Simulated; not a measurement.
**The perfect Nb wire along [100], 4 atoms a period**

What gap, if any, does the Nb wire along [100], 4 atoms a period have, and how many channels would it open?

Program: an electronic-structure code. Level of theory: DFT PBE, plane waves, PAW; relaxation of a wire's period; PAW set soft_1, in the first sound run; inputs show where later runs differ. Results are calculated unless marked as measured.

### Step 1. Starting point

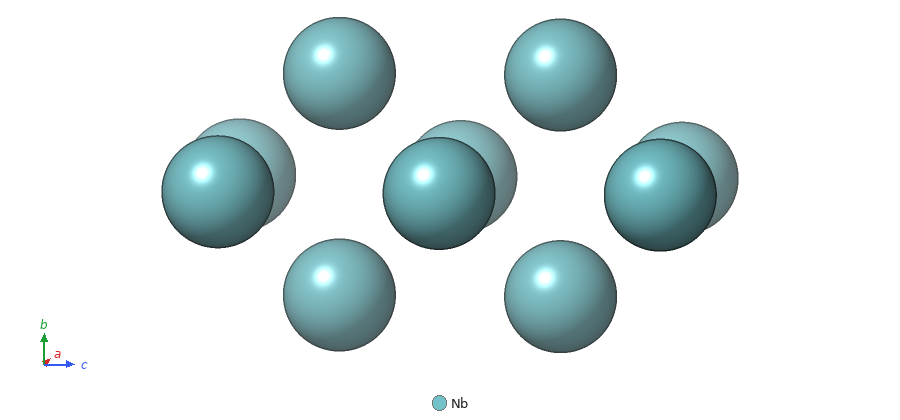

The starting structure, seen from the side, with the c axis across the page (niobium teal). 1×1×2 cells are drawn. Some periodic images of atoms are drawn too.

The cell holds 4 atoms: 4 Nb. Cell: a = 10.110 Å, b = 10.110 Å, c = 3.310 Å, α = 90.0°, β = 90.0°, γ = 90.0°. Vacuum lies along a and b. The structure's axis is c.

Structure file:

```cif
data_structure
_symmetry_space_group_name_H-M 'P 1'
_symmetry_Int_Tables_number 1
_cell_length_a 10.1100
_cell_length_b 10.1100
_cell_length_c 3.3100
_cell_angle_alpha 90.000
_cell_angle_beta 90.000
_cell_angle_gamma 90.000
_cell_volume 338.32
loop_
_atom_site_label
_atom_site_type_symbol
_atom_site_fract_x
_atom_site_fract_y
_atom_site_fract_z
_atom_site_occupancy
Nb1 Nb 0.33630 0.50000 0.00000 1
Nb2 Nb 0.66370 0.50000 0.00000 1
Nb3 Nb 0.50000 0.33630 0.50000 1
Nb4 Nb 0.50000 0.66370 0.50000 1
```

### Step 2. Relaxing the period

Band widths follow the bond lengths, so the wire is relaxed first. The atoms and the third cell vector are free; the box across stays fixed as vacuum. A Fermi-Dirac smearing is set since the result may be a metal. The pressure printed is a third of the stress's trace over the whole box, vacuum included; only the stress along the axis is relaxed.

Contents of input.yaml:

```yaml
crystal:
  lattice:
    - [10.11, 0.0, 0.0]
    - [0.0, 10.11, 0.0]
    - [0.0, 0.0, 3.31]
  atoms:
    - { symbol: Nb, position: [0.336300692, 0.5, 0.0] }
    - { symbol: Nb, position: [0.663699308, 0.5, 0.0] }
    - { symbol: Nb, position: [0.5, 0.336300692, 0.5] }
    - { symbol: Nb, position: [0.5, 0.663699308, 0.5] }
kpoints:
  mp_grid: { grid: [1, 1, 25] }
scf:
  occupations: { method: fermi_dirac, width: 0.05 }
hamiltonian:
  xc: pbe
  pseudopotentials: { kind: paw, paw: { folder: soft_1 } }
relax:
  cell: { fix: [a, b, alpha, beta, gamma] }
  max_steps: 45
  f_tol: 0.03
```

Started as:

```console
> dft run input.yaml --threads 4 --pin off --max-ram 16384MiB --backend cpu --events-out ev --progress --plain --runs-dir out
```

Numbers of over 12 decimals in the logs are rounded to 6 here.

Output:

```text
Engine: dft, aarch64-unknown-linux-gnu
Pseudopotentials: kind: paw
Pseudopotential: Nb, paw, valence charge 13, recommended cutoff 420 eV (normal), soft_1/Nb.paw
Functional definition: PBE
  parameter kappa = 0.804
  parameter beta = 0.066725
  exchange = pbe_x(kappa = kappa, mu = beta*pi^2/3)
  correlation = pbe_c(beta = beta)
Crystal: 4 atoms, lattice volume = 338.322 Å³
Basis set: ecut = 420 eV, 6639 PW (Γ), exchange–correlation on 144×144×48 points (8 copies of the dense FFT grid, shifted against one another)
Bands: 32, of which v1, the nominal top of the filled ones, is band 26 counted from 1 (25 counted from 0)
Symmetry: 16 space group operations
Space group: P42/mmc (ITA 131), of the structure as read, at distance tolerance 7.0e-5 Å
k-points: 13 of 25
Non-local potential: Nb, projectors of the file, l = 0: 3, l = 1: 2, l = 2: 2, l = 3: 1
PAW form: soft (Blöchl's): semilocal exchange-correlation on the pseudo side does not see the compensation charge
PAW one-centre angular grid: Nb, 590 points (default); XC on 64 Gauss nodes
Initial density: superposition of atomic densities (neutral atoms: chi_scale 0, normalization atom)
Initial wavefunctions: pseudopotential atomic-orbital guess
Functional: x = pbe(κ = 0.804, μ = 0.219515), c = pbe(β = 0.066725)
SCF iter   1: F=—  HF=-18206.063755 eV  |F-HF|=—  |Δ(HF+E_count)|=         —  Δρ=4.31e-2  dr2=2.04e1  ethr=3.10e-3  ⟨swp⟩=7.9  Hψ=1809  notcnv=0
preconditioner: auto → Resta (q_TF=auto, 1.997 Å⁻¹)  ε∞=9.1  [insulator: Δε(μ)=0.398 eV  Ē_g=3.180 eV  σ=0.050 eV  W_gap=0.96  n_scr=38 (ndim 8)  ℏωp=9.0 eV  f_vac=0.538  D(μ)=0.37/eV (n_scr^D=0)  ε∞_Penn≈9.1  vacuum switching on, ρ_ref=7.3e-4 e/Å³]
SCF iter   2: F=—  HF=-18201.899771 eV  |F-HF|=—  |Δ(HF+E_count)|=    4.16e0  Δρ=2.13e-2  dr2=5.02e0  ethr=3.10e-3  ⟨swp⟩=3.3  Hψ=1098  notcnv=0
preconditioner: auto → LDOS  [insulator: Δε(μ)=0.245 eV  Ē_g=2.706 eV  σ=0.050 eV  W_gap=0.83  n_scr=38 (ndim 8)  ℏωp=9.0 eV  f_vac=0.527  D(μ)=1.36/eV (n_scr^D=4)  ε∞_Penn≈12.1  β→1.0]
SCF iter   3: F=—  HF=-18200.952819 eV  |F-HF|=—  |Δ(HF+E_count)|=   9.47e-1  Δρ=1.05e-2  dr2=7.45e-1  ethr=3.10e-3  ⟨swp⟩=4.1  Hψ=1083  notcnv=0  defer=1
SCF iter   4: F=—  HF=-18200.765020 eV  |F-HF|=—  |Δ(HF+E_count)|=   1.88e-1  Δρ=1.75e-3  dr2=1.27e-2  ethr=1.43e-3  ⟨swp⟩=2.8  Hψ=682  notcnv=0
SCF iter   5: F=—  HF=-18200.770915 eV  |F-HF|=—  |Δ(HF+E_count)|=   5.89e-3  Δρ=6.46e-4  dr2=1.40e-3  ethr=2.45e-5  ⟨swp⟩=2.2  Hψ=675  notcnv=0
SCF iter   6: F=—  HF=-18200.771711 eV  |F-HF|=—  |Δ(HF+E_count)|=   7.96e-4  Δρ=1.95e-4  dr2=1.62e-4  ethr=2.69e-6  ⟨swp⟩=3.1  Hψ=863  notcnv=0
SCF iter   7: F=—  HF=-18200.771859 eV  |F-HF|=—  |Δ(HF+E_count)|=   1.48e-4  Δρ=5.37e-5  dr2=2.50e-5  ethr=3.11e-7  ⟨swp⟩=2.0  Hψ=551  notcnv=0
SCF iter   8: F=—  HF=-18200.772011 eV  |F-HF|=—  |Δ(HF+E_count)|=   1.52e-4  Δρ=1.56e-5  dr2=1.38e-6  ethr=4.80e-8  ⟨swp⟩=2.3  Hψ=633  notcnv=0
SCF iter   9: F=—  HF=-18200.772012 eV  |F-HF|=—  |Δ(HF+E_count)|=   6.62e-7  Δρ=5.58e-6  dr2=1.38e-7  ethr=2.66e-9  ⟨swp⟩=2.9  Hψ=816  notcnv=0
SCF iter  10: F=-18200.772012 eV  HF=-18200.772012 eV  |F-HF|=2.25e-9  |Δ(HF+E_count)|=   1.47e-7  Δρ=1.51e-6  dr2=1.17e-8  ethr=1.92e-10  ⟨swp⟩=5.2  Hψ=1425  notcnv=0
SCF 1 converged in 10 iterations: F = -18200.772012 eV  dr2 = 1.17e-8
  greatest PAW one-centre occupation: 0.998 electrons in one spin orbital (limit 2), on the Nb atom at site 3 (counted from 0), in its partial waves of l = 0
relax step   1: F+E_penalty+E_count = -18200.77201226 eV  Δ(F+E_penalty+E_count) = +0.000e0 eV  max|allowed force component| = 3.192e0 eV/Å  Δτ_max = 0.0000 Å  P = -5.412 GPa  Ω = 338.322 Å³  fix = [a, b, alpha, beta, gamma]  reactions: a -5.041, b -5.041 GPa  (10 SCF iters, dr2 threshold 1.00e-7 eV, accepted)
Crystal: 4 atoms, lattice volume = 332.473 Å³
Basis set: ecut = 420 eV, 6535 PW (Γ), exchange–correlation on 144×144×48 points (8 copies of the dense FFT grid, shifted against one another)
Initial density: handed on by an earlier stage of this run
Initial wavefunctions: those handed on with the density
iter 1 solved again at ethr=2.64e-3 eV; its pass at ethr=3.10e-3 eV (dr2=1.37e0 eV) is discarded
SCF iter   1: F=—  HF=-18202.436170 eV  |F-HF|=—  |Δ(HF+E_count)|=         —  Δρ=1.58e-2  dr2=1.40e0  ethr=2.64e-3  ⟨swp⟩=1.1  Hψ=2524  notcnv=0
preconditioner: auto → LDOS  [insulator: Δε(μ)=0.144 eV  Ē_g=2.998 eV  σ=0.050 eV  W_gap=0.62  n_scr=38 (ndim 8)  ℏωp=9.1 eV  f_vac=0.601  D(μ)=3.10/eV (n_scr^D=12)  ε∞_Penn≈10.2  β→1.0]
SCF iter   2: F=—  HF=-18202.517060 eV  |F-HF|=—  |Δ(HF+E_count)|=   8.09e-2  Δρ=1.05e-2  dr2=1.94e0  ethr=2.64e-3  ⟨swp⟩=3.5  Hψ=867  notcnv=0
SCF iter   3: F=—  HF=-18202.235209 eV  |F-HF|=—  |Δ(HF+E_count)|=   2.82e-1  Δρ=2.54e-3  dr2=5.46e-2  ethr=2.64e-3  ⟨swp⟩=3.1  Hψ=754  notcnv=0
SCF iter   4: F=—  HF=-18202.228519 eV  |F-HF|=—  |Δ(HF+E_count)|=   6.69e-3  Δρ=5.79e-4  dr2=1.49e-3  ethr=1.05e-4  ⟨swp⟩=2.2  Hψ=722  notcnv=0
SCF iter   5: F=—  HF=-18202.229101 eV  |F-HF|=—  |Δ(HF+E_count)|=   5.82e-4  Δρ=1.77e-4  dr2=1.61e-4  ethr=2.86e-6  ⟨swp⟩=2.0  Hψ=706  notcnv=0
SCF iter   6: F=—  HF=-18202.229416 eV  |F-HF|=—  |Δ(HF+E_count)|=   3.16e-4  Δρ=6.42e-5  dr2=3.01e-5  ethr=3.10e-7  ⟨swp⟩=2.9  Hψ=789  notcnv=0
SCF iter   7: F=—  HF=-18202.229422 eV  |F-HF|=—  |Δ(HF+E_count)|=   5.71e-6  Δρ=1.52e-5  dr2=2.50e-6  ethr=5.79e-8  ⟨swp⟩=2.2  Hψ=618  notcnv=0
SCF iter   8: F=-18202.229423 eV  HF=-18202.229423 eV  |F-HF|=6.13e-9  |Δ(HF+E_count)|=   4.71e-7  Δρ=2.77e-6  dr2=8.88e-8  ethr=7.69e-10  ⟨swp⟩=5.3  Hψ=1590  notcnv=0
SCF 2 converged in 8 iterations: F = -18202.229423 eV  dr2 = 8.88e-8
relax step   2: F+E_penalty+E_count = -18202.22942266 eV  Δ(F+E_penalty+E_count) = -1.457e0 eV  max|allowed force component| = 4.338e-1 eV/Å  Δτ_max = 0.1935 Å  P = -0.095 GPa  Ω = 332.473 Å³  energy of the carried Pulay correction = +1.606e-4 eV  fix = [a, b, alpha, beta, gamma]  reactions: a +0.629, b +0.629 GPa  (8 SCF iters, dr2 threshold 4.00e-7 eV, accepted)
Crystal: 4 atoms, lattice volume = 315.973 Å³
Basis set: ecut = 420 eV, 6167 PW (Γ), exchange–correlation on 144×144×48 points (8 copies of the dense FFT grid, shifted against one another)
iter 1 solved again at ethr=6.78e-5 eV; its pass at ethr=3.10e-3 eV (dr2=3.52e-2 eV) is discarded
SCF iter   1: F=—  HF=-18202.301909 eV  |F-HF|=—  |Δ(HF+E_count)|=         —  Δρ=4.24e-3  dr2=3.58e-2  ethr=6.78e-5  ⟨swp⟩=2.2  Hψ=2703  notcnv=0
preconditioner: auto → LDOS  [metal: Δε(μ)=0.100 eV  Ē_g=2.888 eV  σ=0.050 eV  W_gap=0.40  n_scr=36 (ndim 8)  ℏωp=9.3 eV  f_vac=0.585  D(μ)=5.21/eV (n_scr^D=20)  β→1.0]
SCF iter   2: F=—  HF=-18202.296759 eV  |F-HF|=—  |Δ(HF+E_count)|=   5.15e-3  Δρ=1.03e-3  dr2=2.62e-3  ethr=6.78e-5  ⟨swp⟩=3.0  Hψ=852  notcnv=0
SCF iter   3: F=—  HF=-18202.297451 eV  |F-HF|=—  |Δ(HF+E_count)|=   6.92e-4  Δρ=4.37e-4  dr2=1.02e-3  ethr=5.04e-6  ⟨swp⟩=2.2  Hψ=807  notcnv=0
SCF iter   4: F=—  HF=-18202.297352 eV  |F-HF|=—  |Δ(HF+E_count)|=   9.90e-5  Δρ=2.10e-4  dr2=4.84e-4  ethr=1.97e-6  ⟨swp⟩=2.2  Hψ=676  notcnv=0
SCF iter   5: F=—  HF=-18202.297392 eV  |F-HF|=—  |Δ(HF+E_count)|=   3.98e-5  Δρ=1.14e-4  dr2=6.60e-5  ethr=9.30e-7  ⟨swp⟩=2.0  Hψ=542  notcnv=0
SCF iter   6: F=—  HF=-18202.297587 eV  |F-HF|=—  |Δ(HF+E_count)|=   1.96e-4  Δρ=3.74e-5  dr2=1.12e-5  ethr=1.27e-7  ⟨swp⟩=2.0  Hψ=528  notcnv=0
SCF iter   7: F=-18202.297592 eV  HF=-18202.297592 eV  |F-HF|=3.98e-7  |Δ(HF+E_count)|=   4.76e-6  Δρ=9.05e-6  dr2=3.84e-7  ethr=7.69e-10  ⟨swp⟩=4.1  Hψ=1971  notcnv=0
SCF 3 converged in 7 iterations: F = -18202.297592 eV  dr2 = 3.84e-7
relax step   3: F+E_penalty+E_count = -18202.29759234 eV  Δ(F+E_penalty+E_count) = -6.817e-2 eV  max|allowed force component| = 2.062e-1 eV/Å  Δτ_max = 0.0520 Å  P = -0.034 GPa  Ω = 315.973 Å³  energy of the carried Pulay correction = +6.293e-4 eV  fix = [a, b, alpha, beta, gamma]  reactions: a -0.295, b -0.295 GPa  (7 SCF iters, dr2 threshold 4.00e-7 eV, accepted)
Crystal: 4 atoms, lattice volume = 320.253 Å³
Basis set: ecut = 420 eV, 6239 PW (Γ), exchange–correlation on 144×144×48 points (8 copies of the dense FFT grid, shifted against one another)
iter 1 solved again at ethr=7.48e-6 eV; its pass at ethr=3.10e-3 eV (dr2=3.89e-3 eV) is discarded
SCF iter   1: F=—  HF=-18202.312081 eV  |F-HF|=—  |Δ(HF+E_count)|=         —  Δρ=1.27e-3  dr2=3.78e-3  ethr=7.48e-6  ⟨swp⟩=2.5  Hψ=2517  notcnv=0
preconditioner: auto → LDOS  [metal: Δε(μ)=0.025 eV  Ē_g=2.870 eV  σ=0.050 eV  W_gap=0.12  n_scr=38 (ndim 8)  ℏωp=9.3 eV  f_vac=0.592  D(μ)=4.01/eV (n_scr^D=20)  β→1.0]
SCF iter   2: F=—  HF=-18202.311885 eV  |F-HF|=—  |Δ(HF+E_count)|=   1.95e-4  Δρ=4.82e-4  dr2=2.22e-3  ethr=7.26e-6  ⟨swp⟩=2.0  Hψ=724  notcnv=0
SCF iter   3: F=—  HF=-18202.311849 eV  |F-HF|=—  |Δ(HF+E_count)|=   3.58e-5  Δρ=2.33e-4  dr2=6.19e-4  ethr=4.26e-6  ⟨swp⟩=2.0  Hψ=689  notcnv=0
SCF iter   4: F=—  HF=-18202.311781 eV  |F-HF|=—  |Δ(HF+E_count)|=   6.80e-5  Δρ=9.41e-5  dr2=5.70e-5  ethr=1.19e-6  ⟨swp⟩=2.0  Hψ=544  notcnv=0
SCF iter   5: F=—  HF=-18202.311944 eV  |F-HF|=—  |Δ(HF+E_count)|=   1.63e-4  Δρ=3.27e-5  dr2=7.24e-6  ethr=1.10e-7  ⟨swp⟩=2.0  Hψ=563  notcnv=0
SCF iter   6: F=-18202.311947 eV  HF=-18202.311946 eV  |F-HF|=1.80e-7  |Δ(HF+E_count)|=   2.43e-6  Δρ=5.94e-6  dr2=1.39e-7  ethr=7.69e-10  ⟨swp⟩=4.0  Hψ=2012  notcnv=0
SCF 4 converged in 6 iterations: F = -18202.311947 eV  dr2 = 1.39e-7
relax step   4: F+E_penalty+E_count = -18202.31194651 eV  Δ(F+E_penalty+E_count) = -1.435e-2 eV  max|allowed force component| = 3.333e-2 eV/Å  Δτ_max = 0.0152 Å  P = -0.002 GPa  Ω = 320.253 Å³  energy of the carried Pulay correction = +5.055e-4 eV  fix = [a, b, alpha, beta, gamma]  reactions: a -0.024, b -0.024 GPa  (6 SCF iters, dr2 threshold 4.00e-7 eV, accepted)
Crystal: 4 atoms, lattice volume = 320.774 Å³
iter 1 solved again at ethr=1.96e-7 eV; its pass at ethr=3.10e-3 eV (dr2=1.02e-4 eV) is discarded
SCF iter   1: F=—  HF=-18202.312002 eV  |F-HF|=—  |Δ(HF+E_count)|=         —  Δρ=2.02e-4  dr2=1.07e-4  ethr=1.96e-7  ⟨swp⟩=3.0  Hψ=2377  notcnv=0
preconditioner: auto → LDOS  [metal: Δε(μ)=0.036 eV  Ē_g=2.870 eV  σ=0.050 eV  W_gap=0.18  n_scr=38 (ndim 8)  ℏωp=9.3 eV  f_vac=0.592  D(μ)=3.84/eV (n_scr^D=20)  β→1.0]
SCF iter   2: F=—  HF=-18202.311994 eV  |F-HF|=—  |Δ(HF+E_count)|=   8.49e-6  Δρ=8.71e-5  dr2=8.26e-5  ethr=1.96e-7  ⟨swp⟩=2.0  Hψ=711  notcnv=0
SCF iter   3: F=—  HF=-18202.311984 eV  |F-HF|=—  |Δ(HF+E_count)|=   9.89e-6  Δρ=3.44e-5  dr2=1.20e-5  ethr=1.59e-7  ⟨swp⟩=2.0  Hψ=654  notcnv=0
SCF iter   4: F=—  HF=-18202.312152 eV  |F-HF|=—  |Δ(HF+E_count)|=   1.68e-4  Δρ=1.09e-5  dr2=5.63e-7  ethr=2.30e-8  ⟨swp⟩=2.1  Hψ=577  notcnv=0
SCF iter   5: F=—  HF=-18202.312152 eV  |F-HF|=—  |Δ(HF+E_count)|=   1.80e-7  Δρ=3.87e-6  dr2=7.01e-8  ethr=1.08e-9  ⟨swp⟩=2.5  Hψ=738  notcnv=0
SCF iter   6: F=-18202.312152 eV  HF=-18202.312152 eV  |F-HF|=2.55e-9  |Δ(HF+E_count)|=   6.73e-8  Δρ=7.63e-7  dr2=1.73e-9  ethr=1.34e-10  ⟨swp⟩=5.0  Hψ=1497  notcnv=0
SCF 5 converged in 6 iterations: F = -18202.312152 eV  dr2 = 1.73e-9
  greatest PAW one-centre occupation: 0.998 electrons in one spin orbital (limit 2), on the Nb atom at site 1 (counted from 0), in its partial waves of l = 0
relax step   5: F+E_penalty+E_count = -18202.31215231 eV  Δ(F+E_penalty+E_count) = -2.058e-4 eV  max|allowed force component| = 5.454e-3 eV/Å  Δτ_max = 0.0025 Å  P = +0.025 GPa  Ω = 320.774 Å³  energy of the carried Pulay correction = +4.905e-4 eV  fix = [a, b, alpha, beta, gamma]  reactions: a +0.034, b +0.034 GPa  (6 SCF iters, dr2 threshold 6.94e-8 eV, accepted)
Initial wavefunctions: pseudopotential atomic-orbital guess (no wavefunctions were taken with the density)
iter 1 solved again at ethr=1.66e-7 eV; its pass at ethr=3.10e-3 eV (dr2=8.64e-5 eV) is discarded
SCF iter   1: F=—  HF=-18202.311495 eV  |F-HF|=—  |Δ(HF+E_count)|=         —  Δρ=4.18e-5  dr2=7.24e-7  ethr=1.66e-7  ⟨swp⟩=4.8  Hψ=3158  notcnv=0
preconditioner: auto → LDOS  [metal: Δε(μ)=0.035 eV  Ē_g=2.869 eV  σ=0.050 eV  W_gap=0.17  n_scr=38 (ndim 8)  ℏωp=9.3 eV  f_vac=0.592  D(μ)=3.85/eV (n_scr^D=20)  β→1.0]
SCF iter   2: F=—  HF=-18202.311662 eV  |F-HF|=—  |Δ(HF+E_count)|=   1.66e-4  Δρ=5.00e-6  dr2=4.34e-8  ethr=1.39e-9  ⟨swp⟩=2.6  Hψ=803  notcnv=0
SCF iter   3: F=—  HF=-18202.311662 eV  |F-HF|=—  |Δ(HF+E_count)|=   7.46e-9  Δρ=1.68e-6  dr2=1.38e-8  ethr=8.34e-11  ⟨swp⟩=2.1  Hψ=760  notcnv=0
SCF iter   4: F=—  HF=-18202.311662 eV  |F-HF|=—  |Δ(HF+E_count)|=   3.41e-9  Δρ=4.75e-7  dr2=1.44e-9  ethr=2.66e-11  ⟨swp⟩=2.8  Hψ=810  notcnv=0
SCF iter   5: F=—  HF=-18202.311662 eV  |F-HF|=—  |Δ(HF+E_count)|=  3.49e-10  Δρ=8.82e-8  dr2=4.51e-11  ethr=2.78e-12  ⟨swp⟩=3.0  Hψ=793  notcnv=0
SCF iter   6: F=-18202.311662 eV  HF=-18202.311662 eV  |F-HF|=0.00e0  |Δ(HF+E_count)|=  2.18e-11  Δρ=4.13e-8  dr2=1.18e-11  ethr=1.00e-12  ⟨swp⟩=4.9  Hψ=1515  notcnv=0
SCF 6 converged in 6 iterations: F = -18202.311662 eV  dr2 = 1.18e-11
relax step   6: F+E_penalty+E_count = -18202.31166168 eV  Δ(F+E_penalty+E_count) = +4.906e-4 eV  max|allowed force component| = 5.646e-3 eV/Å  Δτ_max = 0.0000 Å  P = +0.026 GPa  Ω = 320.774 Å³  fix = [a, b, alpha, beta, gamma]  reactions: a +0.035, b +0.035 GPa  stress off target by 6.39e-3 GPa on what of the cell is left free  SCF on the basis re-selected at this cell (its energy is not comparable with the rows above)  (6 SCF iters)
basis re-selected at this cell: Δ(F+E_penalty+E_count) = +4.906e-4 eV, ΔP = +0.001 GPa vs the last step (what re-selecting the basis moved, of the pressure what is left beyond the Pulay correction that the steps carried, after the strain that the cell walked since its last selection, with what the two solves' SCF thresholds leave and, on support functions, any second-order correction that the steps lacked; it is no m [...]
SCF converged after 6 iterations
Free energy (F): -18202.311662 eV
Harris-Foulkes:  -18202.311662 eV  (|F-HF|=0.00e0)
Internal energy: -18202.278594 eV  (E = F + TS)
E sigma→0 (E₀):  -18202.295128 eV
Entropy (-TS):   -0.033068 eV (-8.267 meV/atom)
Fermi energy:    1.654143 eV
--- Per-component energies (eV) ---
  E_band       = -1126.707825
  E_kinetic    = 1491.426077
  E_local      = -14962.030419  (includes V_loc(G=0)·N_el)
  E_nonlocal   = 389.980083
  E_hartree    = 6612.047235
  E_xc         = -657.216760
  E_vxc        = -794.745174  (∫ρ·V_xc dr)
  E_paw        = -12331.749994  (= ΣΔE_a)
  E_vpaw       = -475.433307  (= ΣTr[D̂ρ^β])
  E_aug_tail   = 0.000174  (compensation charges beyond the density's cutoff)
  E_ewald      = 1255.265010
  E_smearing   = -0.033068  (= −TS)
  E_closure    = -0.000000  (closes the sum)
  Σ components = -18202.311662   (vs F -18202.311662, Δ=0.00e0)
--- Forces (eV/Å), atoms counted from 1 ---
  atom   1  Nb    -0.00564568     0.00000000     0.00000000
  atom   2  Nb     0.00564568     0.00000000     0.00000000
  atom   3  Nb     0.00000000    -0.00564568     0.00000000
  atom   4  Nb     0.00000000     0.00564568     0.00000000
  max |Σ_I F_I| component: 1.73e-18 eV/Å
--- Stress (GPa, compression-positive) ---
        0.035493       0.000000       0.000000
        0.000000       0.035493       0.000000
        0.000000       0.000000       0.006395
  P = ⅓ Tr σ = 0.0258 GPa (0.258 kbar)
--- Relaxed structure (5 steps of the walk, 5 accepted, 1 SCFs on fresh bases) ---
  F+E_penalty+E_count = -18202.31166168 eV   max|allowed force component| = 5.646e-3 eV/Å   (the final SCF, on the basis selected at the relaxed cell)
  cell:  # Å, volume = 320.7743 Å³
    - [10.11, 0.0, 0.0]
    - [0.0, 10.11, 0.0]
    - [0.0, 0.0, 3.138321]
  atoms:
    - { symbol: Nb, position: [0.352045, 0.500000, 0.0] }
    - { symbol: Nb, position: [0.647955, 0.500000, 0.0] }
    - { symbol: Nb, position: [0.500000, 0.352045, 0.5] }
    - { symbol: Nb, position: [0.500000, 0.647955, 0.5] }
```

Run time: 13 s. Hardware: 4 threads of Arm Neoverse V1, shared host; peak memory 0.62 GiB.

(Part 1 of 2 ends here.)

[Logs are printed without paths, hosts, clocks, repeated set-up lines and the standing remarks that a program may print on its own settings, such as how far it seeks lower states.]

[Hosts, paths, dates, database ids (printed as entryN), source tags and the programs' standing remarks are cut or masked in the printed files.]
